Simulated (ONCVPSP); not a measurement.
# Run report: Ag, pseudopotential generation

- system: silver (Ag, Z = 47), core [Ar] 3d10, reference valence 4s2 4p6 4d9 (an ion of charge +2), valence charge 19.
- method: ONCV potential, revPBE, fully relativistic, made with ONCVPSP 4.0.1

### Output (extracts)
```
ONCVPSP  (Optimized Norm-Conservinng Vanderbilt PSeudopotential)
relativistic version 4.0.1

#   n    l    f        energy (Ha)
    1    0    2.00    -9.3120280D+02
    2    0    2.00    -1.3778165D+02
    2    1    6.00    -1.2163942D+02    -1.2808200D+02
    3    0    2.00    -2.5942432D+01
    3    1    6.00    -2.0949214D+01    -2.2086385D+01
    3    2   10.00    -1.3901430D+01    -1.4130428D+01
    4    0    2.00    -4.3163583D+00
    4    1    6.00    -2.9132182D+00    -3.1013280D+00
    4    2    9.00    -1.0494046D+00    -1.0720638D+00

Reference configufation results
  iterations    21
  all-electron total energy (Ha)   -5.31637558D+03

Begin loop to  construct optimized pseudo wave functions
and semi-local pseudopoentials for all angular momenta

WARNING wellstate: negative energy specified for n= 5 l=  0
WARNING scattering state with energy  0.25000000
WARNING will be used for the first projector

   Wellstate for l =  0  n =  6 kap= -1
     eigenvalue =   0.2500
     asymptotic potential =   0.7500
     half-point radius =  3.4210

Calculating optimized projector #   1

 for l=   0

    Fraction of norm inside rc  0.944873
    Optimizing pswf for qcut=  10.79 a_B^-1,  ecut=  58.22 Ha
    Residual kinetic energy error=  1.96D-07 Ha

    Energy error per electron        Cutoff
         Ha          eV             Ha
         0.01000     0.27211       25.47
         0.00100     0.02721       32.18
         0.00010     0.00272       37.64
         0.00001     0.00027       41.72

Calculating optimized projector #   2

 for l=   0

    Fraction of norm inside rc  0.045049
    Optimizing pswf for qcut=  10.79 a_B^-1,  ecut=  58.22 Ha
    Residual kinetic energy error=  5.33D-09 Ha

    Energy error per electron        Cutoff
         Ha          eV             Ha
         0.01000     0.27211       20.50
         0.00100     0.02721       29.97
         0.00010     0.00272       37.63
         0.00001     0.00027       43.71

WARNING wellstate: negative energy specified for n= 5 l=  1
WARNING scattering state with energy  0.25000000
WARNING will be used for the first projector

   Wellstate for l =  1  n =  6 kap= -2
     eigenvalue =   0.2500
     asymptotic potential =   0.7500
     half-point radius =  4.3827

Calculating optimized projector #   1

 for l=   1

    Fraction of norm inside rc  0.473212
    Optimizing pswf for qcut=   6.91 a_B^-1,  ecut=  23.86 Ha
    Residual kinetic energy error=  2.79D-02 Ha

    Energy error per electron        Cutoff
         Ha          eV             Ha
         0.01000     0.27211       52.16
         0.00100     0.02721      196.43
         0.00010     0.00272      231.68
         0.00001     0.00027      304.00

Calculating optimized projector #   2

 for l=   1

    Fraction of norm inside rc  0.025729
    Optimizing pswf for qcut=   6.91 a_B^-1,  ecut=  23.86 Ha
    Residual kinetic energy error=  3.03D-03 Ha

    Energy error per electron        Cutoff
         Ha          eV             Ha
         0.01000     0.27211       11.49
         0.00100     0.02721       50.62
         0.00010     0.00272      260.53
         0.00001     0.00027      309.77

   Wellstate for l =  1  n =  6 kap=  1
     eigenvalue =  -0.8013

Calculating optimized projector #   1

 for l=   1

    Fraction of norm inside rc  0.509217
    Optimizing pswf for qcut=   6.91 a_B^-1,  ecut=  23.86 Ha
    Residual kinetic energy error=  2.80D-02 Ha

    Energy error per electron        Cutoff
         Ha          eV             Ha
         0.01000     0.27211       55.96
         0.00100     0.02721      200.78
         0.00010     0.00272      234.93
         0.00001     0.00027      312.13

Calculating optimized projector #   2

 for l=   1

    Fraction of norm inside rc  0.025661
    Optimizing pswf for qcut=   6.91 a_B^-1,  ecut=  23.86 Ha
    Residual kinetic energy error=  2.81D-03 Ha

    Energy error per electron        Cutoff
         Ha          eV             Ha
         0.01000     0.27211       12.01
         0.00100     0.02721       36.45
         0.00010     0.00272      245.37
         0.00001     0.00027      306.33

Calculating optimized projector #   1

 for l=   2

    Fraction of norm inside rc  0.871474
    Optimizing pswf for qcut=   8.69 a_B^-1,  ecut=  37.78 Ha
    Residual kinetic energy error=  9.63D-08 Ha

    Energy error per electron        Cutoff
         Ha          eV             Ha
         0.01000     0.27211       20.65
         0.00100     0.02721       25.48
         0.00010     0.00272       29.51
         0.00001     0.00027       32.60

Calculating optimized projector #   1

 for l=   2

    Fraction of norm inside rc  0.878107
    Optimizing pswf for qcut=   8.69 a_B^-1,  ecut=  37.78 Ha
    Residual kinetic energy error=  1.05D-07 Ha

    Energy error per electron        Cutoff
         Ha          eV             Ha
         0.01000     0.27211       20.83
         0.00100     0.02721       25.62
         0.00010     0.00272       29.63
         0.00001     0.00027       32.69

Construct Vanderbilt / Kleinmman-Bylander projectors

B matrix Hermiticity error, ll=  0  kap= -1
   1   2   -5.2731D-04

  Orthonormal projector coefficients  2.2145E+01  2.8606E+00

B matrix Hermiticity error, ll=  1  kap= -2
   1   2   -3.4642D-04

  Orthonormal projector coefficients  2.6574E+01  8.8220E+00

B matrix Hermiticity error, ll=  1  kap=  1
   1   2   -3.8024D-04

  Orthonormal projector coefficients  2.3813E+01  8.5543E+00

 Orthonormal scalar projector coefficients, l =  1
  2.5524E+01  8.7166E+00  1.4323E-01  3.2558E-03

 Orthonormal spin-orbit projector coefficients, l =  1
  3.7251E+00 -1.8099E+00  3.0569E-01 -2.0136E-01

 Orthonormal scalar projector coefficients, l =  2
  7.3770E+00  4.9529E-04

 Orthonormal spin-orbit projector coefficients, l =  2
 -9.4983E-02  2.5645E-02

Pseudoatom total energy -144.774796

Diagnostic tests using Vanderbilt-Kleinman-Bylander pseudopotentials
  relativistic with J = L +/- 1/2 projectors

   l  kap   rcore       rmatch      e in        delta e    norm test   slope test

   0  -1   1.4557273   1.4999263  -4.3163583  -0.0000004   1.0002085   1.0001963
   0  -1   1.4557273   1.4999263   0.2500000   0.0000607   1.0003388   1.0003388

   1  -2   0.9519703   0.9808742  -2.9132182  -0.0000902   1.0001932   1.0003414
   1   1   0.9519703   0.9808742  -3.1013280   0.0000307   1.0002112   1.0002106
   1  -2   0.9519703   0.9808742   0.2500000   0.0000268   1.0005821   1.0005821
   1   1   0.9519703   0.9808742   0.2370704   0.0000280   1.0005983   1.0005983

   2  -3   1.9515563   2.0108098  -1.0494046  -0.0000032   0.9999934   1.0000112
   2   2   1.9515563   2.0108098  -1.0720638  -0.0000004   0.9999995   0.9999992

Diagnostic tests using Vanderbilt-Kleinman-Bylander pseudopotentials
  relativistic with scalar and spin-orbit non-local projectors

   l  kap   rcore       rmatch      e in        delta e    norm test   slope test

   0  -1   1.4557273   1.4999263  -4.3163583  -0.0000004   1.0002085   1.0001963
   0  -1   1.4557273   1.4999263   0.2500000   0.0000607   1.0003388   1.0003388

   1  -2   0.9519703   0.9808742  -2.9132182  -0.0006764   1.0001638   0.9994469
   1   1   0.9519703   0.9808742  -3.1013280  -0.0005882   1.0001898   0.9995192
   1  -2   0.9519703   0.9808742   0.2500000  -0.0010281   1.0005537   1.0005537
   1   1   0.9519703   0.9808742   0.2370704  -0.0009803   1.0005646   1.0005646

   2  -3   1.9515563   2.0108098  -1.0494046  -0.0001446   1.0001048   0.9999787
   2   2   1.9515563   2.0108098  -1.0720638  -0.0001455   1.0001137   0.9999718

Ghost test for J = L + 1/2

 Testing for bound ghosts
   n   l    E NL Schr. Eq   E Basis Diag.   E Cutoff

   1   0       -4.316359       -4.316298     60.72

   2   1       -2.913308       -2.909564    332.87

   3   2       -1.049408       -1.049360     90.74

 Testing for highly-localized positive-energy ghosts
       l    <radius>/rc     E Basis Diag.   E Cutoff

       0        0.245925        4.442892     60.72  WARNING - GHOST(+)

Ghost test for J = L - 1/2

 Testing for bound ghosts
   n   l    E NL Schr. Eq   E Basis Diag.   E Cutoff

   1   0       -4.316359       -4.316298     60.72

   2   1       -3.101297       -3.098597    332.87

   3   2       -1.072064       -1.072023     90.74

 Testing for highly-localized positive-energy ghosts
       l    <radius>/rc     E Basis Diag.   E Cutoff

       0        0.245925        4.442892     60.72  WARNING - GHOST(+)

Test configuration 0

   n   l kap    f        eae           eps        diff
   1   0  -1  2.0000 -931.20279593
   2   0  -1  2.0000 -137.78164703
   2   1  -2  4.0000 -121.63942008
   2   1   1  2.0000 -128.08200198
   3   0  -1  2.0000  -25.94243242
   3   1  -2  4.0000  -20.94921418
   3   1   1  2.0000  -22.08638510
   3   2  -3  6.0000  -13.90142999
   3   2   2  4.0000  -14.13042800
   4   0  -1  2.0000   -4.31635829   -4.31635867   -3.80E-07
   4   1  -2  4.0000   -2.91321817   -2.91330834   -9.02E-05
   4   1   1  2.0000   -3.10132798   -3.10129727    3.07E-05
   4   2  -3  5.4000   -1.04940461   -1.04940778   -3.17E-06
   4   2   2  3.6000   -1.07206381   -1.07206421   -3.99E-07

    Total energies and differences
      AE_ref= -5.31637558E+03  AE_tst= -5.31637558E+03  dif=  0.00E+00
      PS_ref= -1.44774796E+02  PS_tst= -1.44774796E+02  dif=  0.00E+00
      PSP excitation error=  0.00E+00

Test configuration 1

   n   l kap    f        eae           eps        diff
   1   0  -1  2.0000 -930.36647655
   2   0  -1  2.0000 -136.94538909
   2   1  -2  4.0000 -120.80321745
   2   1   1  2.0000 -127.24580413
   3   0  -1  2.0000  -25.10703611
   3   1  -2  4.0000  -20.11383939
   3   1   1  2.0000  -21.25095867
   3   2  -3  6.0000  -13.06590821
   3   2   2  4.0000  -13.29489028
   4   0  -1  2.0000   -3.48865003   -3.48812290    5.27E-04
   4   1  -2  4.0000   -2.09113129   -2.09076655    3.65E-04
   4   1   1  2.0000   -2.27749140   -2.27699797    4.93E-04
   4   2  -3  6.0000   -0.26320655   -0.26312822    7.83E-05
   4   2   2  4.0000   -0.28364891   -0.28358334    6.56E-05
   5   0  -1  1.0000   -0.15759576   -0.15753710    5.87E-05

    Total energies and differences
      AE_ref= -5.31637558E+03  AE_tst= -5.31746502E+03  dif= -1.09E+00
      PS_ref= -1.44774796E+02  PS_tst= -1.45864157E+02  dif= -1.09E+00
      PSP excitation error= -8.64E-05

Test configuration 2

   n   l kap    f        eae           eps        diff
   1   0  -1  2.0000 -930.66655683
   2   0  -1  2.0000 -137.24114762
   2   1  -2  4.0000 -121.09917543
   2   1   1  2.0000 -127.54186291
   3   0  -1  2.0000  -25.40412695
   3   1  -2  4.0000  -20.41092982
   3   1   1  2.0000  -21.54801664
   3   2  -3  6.0000  -13.36263672
   3   2   2  4.0000  -13.59160115
   4   0  -1  2.0000   -3.78967213   -3.78943863    2.33E-04
   4   1  -2  4.0000   -2.39353053   -2.39323310    2.97E-04
   4   1   1  2.0000   -2.57947229   -2.57912315    3.49E-04
   4   2  -3  6.0000   -0.56302061   -0.56297739    4.32E-05
   4   2   2  4.0000   -0.58381682   -0.58381166    5.17E-06

    Total energies and differences
      AE_ref= -5.31637558E+03  AE_tst= -5.31718499E+03  dif= -8.09E-01
      PS_ref= -1.44774796E+02  PS_tst= -1.45584227E+02  dif= -8.09E-01
      PSP excitation error=  2.30E-05

Test configuration 3

   n   l kap    f        eae           eps        diff
   1   0  -1  2.0000 -931.81839313
   2   0  -1  2.0000 -138.40327130
   2   1  -2  4.0000 -122.26078446
   2   1   1  2.0000 -128.70324410
   3   0  -1  2.0000  -26.55811379
   3   1  -2  4.0000  -21.56482602
   3   1   1  2.0000  -22.70224122
   3   2  -3  6.0000  -14.51809346
   3   2   2  4.0000  -14.74718192
   4   0  -1  2.0000   -4.90859847   -4.90847312    1.25E-04
   4   1  -2  4.0000   -3.49535183   -3.49543721   -8.54E-05
   4   1   1  2.0000   -3.68660998   -3.68645398    1.56E-04
   4   2  -3  4.8000   -1.59449947   -1.59379814    7.01E-04
   4   2   2  3.2000   -1.61908775   -1.61829456    7.93E-04

    Total energies and differences
      AE_ref= -5.31637558E+03  AE_tst= -5.31504856E+03  dif=  1.33E+00
      PS_ref= -1.44774796E+02  PS_tst= -1.43448050E+02  dif=  1.33E+00
      PSP excitation error=  2.75E-04

Test configuration 4

   n   l kap    f        eae           eps        diff
   1   0  -1  2.0000 -930.50948950
   2   0  -1  2.0000 -137.08648351
   2   1  -2  4.0000 -120.94440051
   2   1   1  2.0000 -127.38703181
   3   0  -1  2.0000  -25.24875904
   3   1  -2  4.0000  -20.25556284
   3   1   1  2.0000  -21.39266586
   3   2  -3  6.0000  -13.20746590
   3   2   2  4.0000  -13.43643954
   4   0  -1  2.0000   -3.63228508   -3.63187383    4.11E-04
   4   1  -2  4.0000   -2.23547090   -2.23512330    3.48E-04
   4   1   1  2.0000   -2.42161638   -2.42117426    4.42E-04
   4   2  -3  6.0000   -0.40667481   -0.40660489    6.99E-05
   4   2   2  4.0000   -0.42727585   -0.42723020    4.57E-05
   5   0  -1  0.5000   -0.27828678   -0.27817812    1.09E-04

    Total energies and differences
      AE_ref= -5.31637558E+03  AE_tst= -5.31735653E+03  dif= -9.81E-01
      PS_ref= -1.44774796E+02  PS_tst= -1.45755706E+02  dif= -9.81E-01
      PSP excitation error= -4.43E-05
```

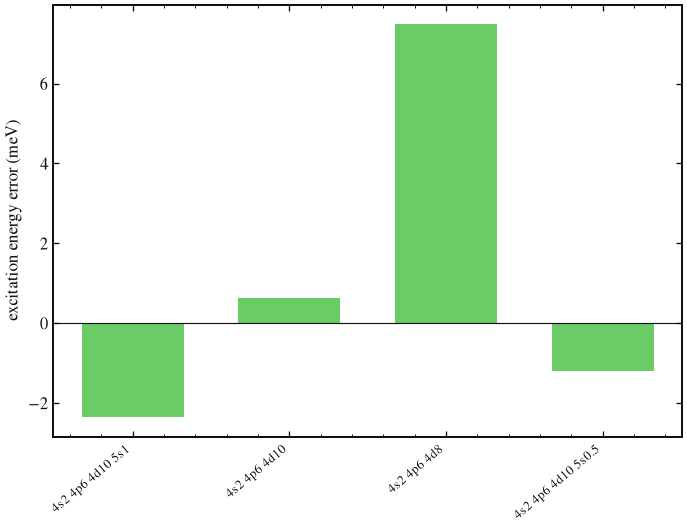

Fig. 1: Errors, all-electron minus pseudo, of the energies of valence configurations relative to the unpolarised reference 4s2 4p6 4d9.

- Worst configuration: 4s2 4p6 4d8 (charge +3): the error is +7.5 meV on an all-electron energy of +36.11 eV relative to the reference, or 0.021 %.
- Configurations within 10 meV and within 50 meV: 4 and 4 of 4.
- Errors in meV: 4s2 4p6 4d10 5s1: -2.4; 4s2 4p6 4d10: +0.6; 4s2 4p6 4d8: +7.5; 4s2 4p6 4d10 5s0.5: -1.2.

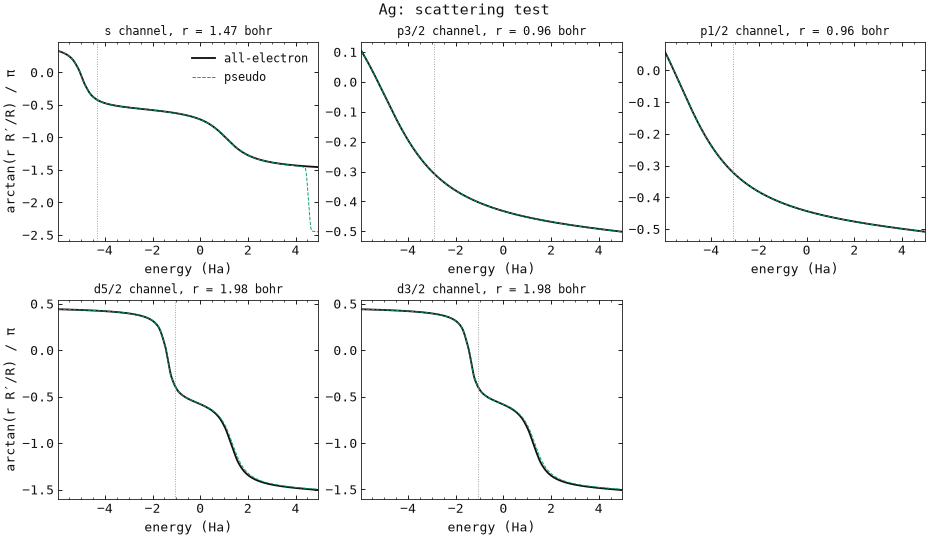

Fig. 2: Unwrapped phase arctan(r R′/R) in units of π against energy, all-electron (solid) and pseudo (dashed); the pseudo phase is matched to the all-electron one at the reference energy. Here R(r) is the radial function. A near-vertical step is a level narrower than the spacing of the points behind the curves. The dotted line marks the reference energy of the channel. Not drawn: f7/2: not judged; f5/2: not judged.

- Ghost states: Going away from the reference energies, the phases part by more than π/2 in: s at about 4.5 Ha (above its reference energy, pseudo phase lower, at the flagged ghost). Such a step is either a state that only one of the two atoms has or an ordinary level shifted in energy. The separate test gives: no bound ghost flagged; GHOST(+) flagged for s at 120.9 eV.
- Range over which the phases agree within 0.05 rad: s: up to about 4.3 Ha; p3/2: over the whole range drawn; p1/2: over the whole range drawn; d5/2: up to about 0.8 Ha; d3/2: up to about 0.8 Ha.

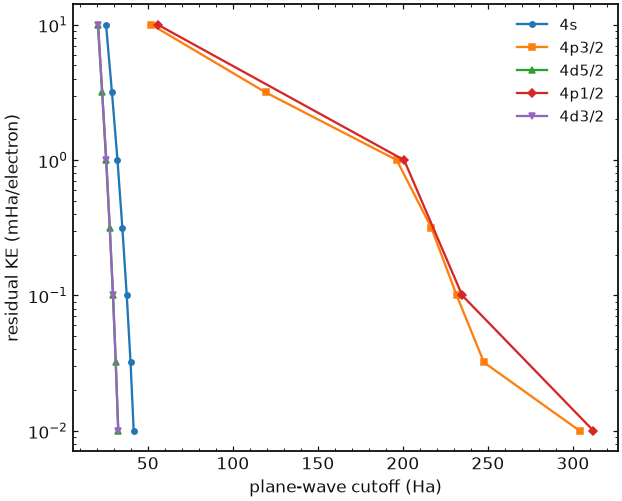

Fig. 3: Residual kinetic energy of the pseudo-waves (the first of each channel, and further valence shells) beyond the plane-wave cutoff, as the generator prints it.

- Cutoffs for 1 mHa per electron: 4p1/2: 201 Ha; 4p3/2: 196 Ha; 4s: 32 Ha; 4d3/2: 26 Ha; 4d5/2: 25 Ha.
- Cutoffs for the occupied states: 201 Ha for 1 mHa and 235 Ha for 0.1 mHa per electron. The first is set by 4p1/2.

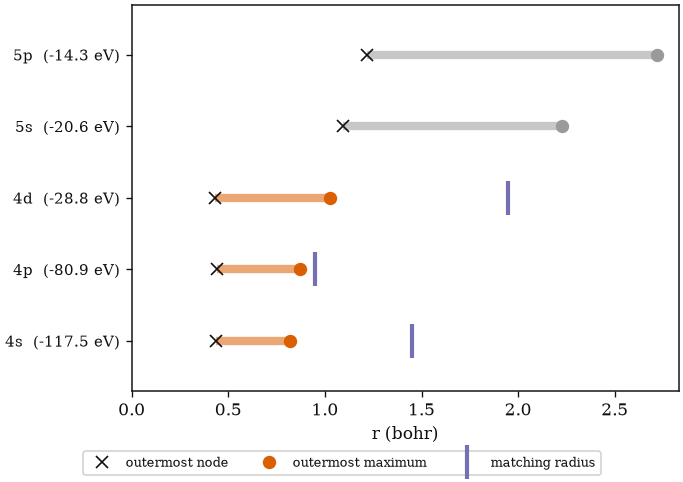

Fig. 4: Outer shells of the all-electron reference atom: each bar runs from the outermost node (or the nucleus) to the outermost maximum of u(r); the tick is the radius chosen for the pseudo-wave. Shells without a tick have no pseudo-wave of their own. Levels, nodes and maxima are from ld1.x, scalar-relativistic.

- Radii against the shells: 4s: 1.45 bohr, outside the maximum; 4p: 0.95 bohr, outside the maximum; 4d: 1.95 bohr, outside the maximum.

### Input
```
# ATOM AND REFERENCE CONFIGURATION
# atsym  z   nc   nv     iexc    psfile
  Ag 47.00    6    3  -102130      upf
#
#   n    l    f
    1    0    2.00
    2    0    2.00
    2    1    6.00
    3    0    2.00
    3    1    6.00
    3    2   10.00
    4    0    2.00
    4    1    6.00
    4    2    9.00
#
# PSEUDOPOTENTIAL AND OPTIMIZATION
# lmax
    2
#
#   l,   rc,      ep,       ncon, nbas, qcut
    0    1.45    0.00    3    6   10.80
    1    0.95    0.00    4    8    6.90
    2    1.95    0.00    4    9    8.70
#
# LOCAL POTENTIAL
# lloc, lpopt,  rc(5),   dvloc0
    4    5    0.85    0.00
#
# VANDERBILT-KLEINMAN-BYLANDER PROJECTORs
# l, nproj, debl
    0    2    1.50
    1    2    2.30
    2    1    0.80
#
# MODEL CORE CHARGE
# icmod, fcfact, rcfact
    0    0.00    0.00
#
# LOG DERIVATIVE ANALYSIS
# epsh1, epsh2, depsh
   -6.00    5.00    0.04
#
# OUTPUT GRID
# rlmax, drl
    6.00    0.01
#
# TEST CONFIGURATIONS
# ncnf
    4
# nvcnf
#   n    l    f
    4
    4    0    2.00
    4    1    6.00
    4    2   10.00
    5    0    1.00
#
    3
    4    0    2.00
    4    1    6.00
    4    2   10.00
#
    3
    4    0    2.00
    4    1    6.00
    4    2    8.00
#
    4
    4    0    2.00
    4    1    6.00
    4    2   10.00
    5    0    0.50
#
```

Run as:
```bash
oncvpspr.x < Ag.dat > Ag.out
```

### Results in brief

- outcome: generated
- cutoffs needed: 201 Ha and 235 Ha (the cutoffs at which the residual kinetic energy of the hardest occupied pseudo-wave falls to 1 and 0.1 mHa per electron)
- ghost test: no bound ghost flagged; GHOST(+) flagged for s at 120.9 eV
- largest excitation error: +7.5 meV (all-electron minus pseudo) for 4s2 4p6 4d8, out of 4 test configurations
- range over which the phases arctan(r R′/R) at the test radius agree within 0.05 rad (a looser test near the poles than one of phase shifts): s: up to about 4.3 Ha; p3/2: over the whole range computed; p1/2: over the whole range computed; d5/2: up to about 0.8 Ha; d3/2: up to about 0.8 Ha; f7/2: not judged, local potential alone; f5/2: not judged, local potential alone
- hardware: 1 CPU thread, shared host
- wall time: 4.9 s

### Remarks

Warnings of the program, in the generation or the tests: wellstate: negative energy specified for n= 5 l= 0; wellstate: negative energy specified for n= 5 l= 1.
